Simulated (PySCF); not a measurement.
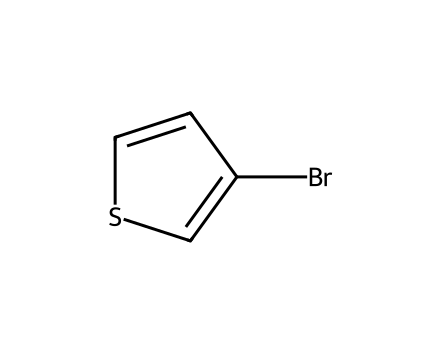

(Drawn from a calculation with PySCF.)

Skeletal drawing of a molecule.

> Write the SMILES.

Brc1ccsc1

> Give the formula, hydrogens included.

C4H3BrS.

> An optimisation with PBE0-D3(BJ)/def2-SVP gave a structure of which point group?

Cs.

Time and hardware: the PBE0-D3(BJ)/def2-SVP geometry optimisation behind this (9 atoms in its input) took 41 s of wall time on one thread of Intel Xeon at 2.3 GHz, with a peak memory of 0.53 GiB. The host was shared, so the time is rough.
